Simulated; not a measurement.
# Magnetic state of 1 ML Mn on Ta(110), 2 substrate layers from several starts, part 2 of 2

Wanted: the moments of 1 ML Mn on Ta(110), 2 substrate layers and the energy of each order that was tried.

Plane-wave spin-polarised DFT; first run at PBEsol; each input names its own settings.

So far, largest site moment (μB): step 4 (run 1 (ferro +)) 3.18.

## 5. Start 2: antiferro q=(1/2,1/2,0) +−

Level of this step: PBEsol; plane-wave spin-polarised DFT, collinear, PAW, self-consistent single point; PAW set soft_1.

Wavevectors q are in fractions of the reciprocal vectors of the first cell as typed.

Opposed moments come next; the k mesh has the same density, so that energies compare.

The cell is doubled to 6 atoms to hold this order.

File input.yaml:

```yaml
crystal:
  lattice:
    - [3.30256, -4.670526, 0.0]
    - [3.30256, 0.0, 0.0]
    - [0.0, 0.0, 18.471509]
  atoms:
    - { symbol: Ta, position: [0.0, 0.0, 0.38637853] }
    - { symbol: Ta, position: [0.5, 0.0, 0.38637853] }
    - { symbol: Ta, position: [0.0, 0.5, 0.50592489] }
    - { symbol: Ta, position: [0.5, 0.5, 0.50592489] }
    - { symbol: Mn, position: [0.0, 0.0, 0.61308358], spin: 3.5 }
    - { symbol: Mn, position: [0.5, 0.0, 0.61308358], spin: -3.5 }
magnetization:
  spin_polarized: true
kpoints:
  mp_grid: { grid: [6, 12, 1] }
hamiltonian:
  xc: pbesol
  pseudopotentials: { kind: paw, paw: { folder: soft_1 }, xc_functional: pbe }
scf:
  occupations: { method: fermi_dirac, width: 0.1 }
  lower_state_search: "off"
checkpoint:
  write: ground.run
  compress: false
  write_wavefunctions: false
  write_every: 100000
```

Run with:

```sh
> dft run input.yaml --threads 4 --pin off --max-ram 8192MiB --backend cpu --events-out ev --progress --plain --runs-dir out
```

Numbers of over 12 decimals in the logs are rounded to 6 here.

Log:

```text
[...]
Crystal: 6 atoms, lattice volume = 284.917 Å³
Basis set: ecut = 420 eV, 5609 PW (Γ)
Bands: 54, of which v1, the nominal top of the filled ones, is band 41 counted from 1 (40 counted from 0)
Symmetry: 4 space group operations
[...]
k-points: 25 of 72
[...]
Starting moments: Σ|m| = 7 μB on 2 of 6 sites
Starting magnetic order: antiferromagnet; a translation exchanges its spin sublattices: spin-degenerate at every k-point
[...]
SCF iter   1: F=—  HF=-46966.153575 eV  |F-HF|=—  |Δ(HF+E_count)|=         —  Δρ=2.00e-2 (↑2.00e-2 ↓2.00e-2)  dr2=3.97e1  dr2_m=4.25e-2  M=0.000 μB ∫|m|=7.214 μB  β_m=0.30  ethr=3.10e-3  ⟨swp⟩=8.9  Hψ=6069  notcnv=0
[...]
SCF iter  13: F=-46961.837508 eV  HF=-46961.837508 eV  |F-HF|=1.54e-8  |Δ(HF+E_count)|=   1.78e-7  Δρ=1.09e-6 (↑1.09e-6 ↓1.09e-6)  dr2=3.44e-8  dr2_m=1.55e-9  M=0.000 μB ∫|m|=7.652 μB  ethr=1.22e-10  ⟨swp⟩=3.0  Hψ=2938  notcnv=0
SCF 1 converged in 13 iterations: F = -46961.837508 eV  dr2 = 3.44e-8
[...]
SCF converged after 13 iterations
Magnetization: 0.0000 μB (41.0000 up, 41.0000 down)
Absolute magnetization: 7.6547 μB (∫|ρ↑−ρ↓|, with the PAW one-centre terms)
[...]
Per-site moments (μB) at R_I (Å): [(0.00948665, 1.137399), (-0.00948665, 1.137399), (-0.200511, 1.063313), (0.200511, 1.063313), (3.190356, 1.063313), (-3.190356, 1.063313)]
Free energy (F): -46961.837508 eV
[...]
Internal energy: -46961.595506 eV  (E = F + TS)
E sigma→0 (E₀):  -46961.716507 eV
Entropy (-TS):   -0.242002 eV (-40.334 meV/atom)
Fermi energy:    3.403340 eV
[...]
```

Run time: 19 s. Hardware: 4 threads of Arm Neoverse N1, shared host; peak memory 0.87 GiB.

Site moment by atom:

| atom | site moment (μB) |
| --- | --- |
| Ta1 | 0.01 |
| Ta2 | -0.01 |
| Ta3 | -0.20 |
| Ta4 | 0.20 |
| Mn5 | 3.19 |
| Mn6 | -3.19 |

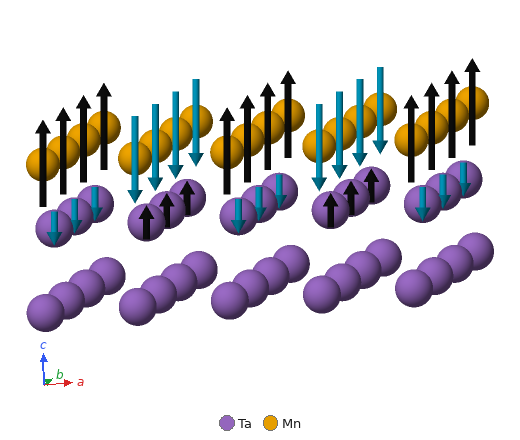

Site moment as arrows, the longest 3.19 μB. Up and down stand for the sign. Arrows give size and sign along the axis of quantisation, drawn up and down the page. Each arrow also spans its atom, so small moments look longer than they are. The two directions have two colours. 2×3×1 cells are drawn. Some periodic images of atoms are drawn too.

The run ends antiferromagnetic, with moments up to 3.19 μB, 37.9 meV an atom below the first run in free energy.

## 6. Run 3 (antiferro q=(0,1/2,0) +−)

The density is converged from the given moments; the state reached depends on that start.

This order needs a doubled cell of 6 atoms.

This run holds the same structure in another cell (a 5.720 → 2.860 Å, b 3.303 → 5.720 Å, γ 54.7 → 109.5°).

input.yaml, the sections that differ from step 5:

```yaml
crystal:
  lattice:
    - [1.65128, -2.335263, 0.0]
    - [3.30256, 4.670526, 0.0]
    - [0.0, 0.0, 18.471509]
  atoms:
    - { symbol: Ta, position: [0.0, 0.0, 0.38637853] }
    - { symbol: Ta, position: [0.0, 0.5, 0.38637853] }
    - { symbol: Ta, position: [0.5, 0.25, 0.50592489] }
    - { symbol: Ta, position: [0.5, 0.75, 0.50592489] }
    - { symbol: Mn, position: [0.0, 0.0, 0.61308358], spin: 3.5 }
    - { symbol: Mn, position: [0.0, 0.5, 0.61308358], spin: -3.5 }
kpoints:
  mp_grid: { grid: [12, 6, 1] }
# magnetization, hamiltonian, scf, checkpoint: as in step 5
```

Log:

```text
[...]
Crystal: 6 atoms, lattice volume = 284.917 Å³
Basis set: ecut = 420 eV, 5561 PW (Γ)
Bands: 54, of which v1, the nominal top of the filled ones, is band 41 counted from 1 (40 counted from 0)
Symmetry: 2 space group operations
[...]
k-points: 38 of 72
[...]
Starting moments: Σ|m| = 7 μB on 2 of 6 sites
[...]
Per-site moments (μB) at R_I (Å): [(-0.018252, 1.137399), (0.018252, 1.137399), (-3.727005114289212e-17, 1.063313), (-8.058412780120353e-17, 1.063313), (3.185440, 1.063313), (-3.185440, 1.063313)]
Free energy (F): -46961.611690 eV
[...]
Internal energy: -46961.354636 eV  (E = F + TS)
E sigma→0 (E₀):  -46961.483163 eV
Entropy (-TS):   -0.257054 eV (-42.842 meV/atom)
Fermi energy:    3.420549 eV
[...]
[key lines of the parts left out:]
SCF converged after 15 iterations
Magnetization: 0.0000 μB (41.0000 up, 41.0000 down)
```

The job ended after 36 s (4 threads; peak memory 1 GiB).

Site moment by atom:

| atom | site moment (μB) |
| --- | --- |
| Ta1 | -0.02 |
| Ta2 | 0.02 |
| Ta3 | 0.00 |
| Ta4 | 0.00 |
| Mn5 | 3.19 |
| Mn6 | -3.19 |

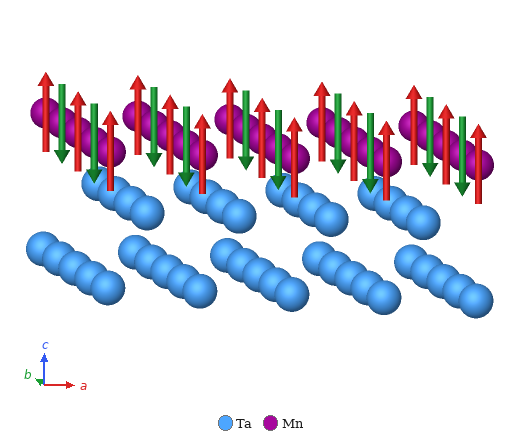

Site moment as arrows, the longest 3.19 μB. Up and down stand for the sign. Arrows give size and sign along the axis of quantisation, drawn up and down the page. The two directions have two colours. 4×2×1 cells are drawn. Some periodic images of atoms are drawn too.

The run ends antiferromagnetic, with moments up to 3.19 μB, 0.224 meV an atom below the first run in free energy.

## 7. Ranking

Lowest of the starts tried; no proof of the ground state. Ranking, by row:

| typed order | final state | order kept | energy over the lowest (meV an atom) | energy (meV a magnetic atom) | largest moment (μB) | net moment (μB a cell) | atoms |
| --- | --- | --- | --- | --- | --- | --- | --- |
| antiferro q=(1/2,1/2,0) +- | antiferromagnetic | yes | 0 | 0 | 3.19 | 0 | 6 |
| antiferro q=(0,1/2,0) +- | antiferromagnetic | yes | 37.64 | 112.9 | 3.185 | 0 | 6 |
| ferro + | ferromagnetic | yes | 37.86 | 113.6 | 3.177 | 3.24 | 3 |

## 8. Against a Heisenberg model

Couplings from a run on the lowest state (constrained moments), the nearest shells, then any above a tenth of the largest J:

| pair | distance (Å) | mean J (meV) | range within the shell (meV) |
| --- | --- | --- | --- |
| Mn–Mn | 2.86 | 1.62 | 0 |
| Mn–Mn | 3.30 | 15.8 | 0 |
| Mn–Mn | 4.67 | 1.47 | 0 |
| Mn–Mn | 5.48 | -5.78 | 0 |
| Mn–Mn | 5.72 | 2.30 | 0 |
| Mn–Mn | 6.61 | -4.14 | 0 |
| Mn–Mn | 7.20 | -0.957 | 0 |

With E = −Σ J e·e over ordered pairs, summed pair by pair out to 8.09 Å, the orders cost (meV a magnetic atom):

| typed order | self-consistent | from the couplings |
| --- | --- | --- |
| antiferro q=(1/2,1/2,0) +- | 0.0 | 0.0 |
| antiferro q=(0,1/2,0) +- | 112.9 | 92.3 |
| ferro + | 113.6 | 40.9 |

## 9. Summary of results

| Property | Result |
| --- | --- |
| lowest state found | antiferromagnetic (typed antiferro q=(1/2,1/2,0) +−) |
| largest site moment in that state | 3.19 μB |
| net moment a cell in that state | 0 μB |
| next state | antiferromagnetic, 113 meV a magnetic atom higher |

What this shows: Of the runs that finished, the antiferromagnetic state from the start «antiferro q=(1/2,1/2,0) +−» lies lowest, with moments up to 3.19 μB, 113 meV a magnetic atom below the next, another antiferromagnetic state. The moments on Mn change by no more than 1 % between the orders, so they keep their size. The couplings rank the orders otherwise than the self-consistent runs; why was not tested.

To bear in mind: Only free energies at a smearing of 0.1 eV are compared; with states at the Fermi level the differences shift at zero width. Only 3 distinct end states were reached, which is no proof of the ground state: further patterns and wavevectors are not in the ranking. The program's own search for lower states was off in the run that this rests on.

[Logs and program files are shortened in this print: banners, set-up blocks, solver, clock and traceback lines can be left out without a mark of their own.]

[Logs are printed without paths, hosts, clocks, repeated set-up lines and the standing remarks that a program may print on its own settings, such as how far it seeks lower states.]

[Hosts, paths, dates, database ids (printed as entryN), source tags and the programs' standing remarks are cut or masked in the printed files.]

[Where a cell is said to come from a database of computed structures, the database is the Materials Project.]
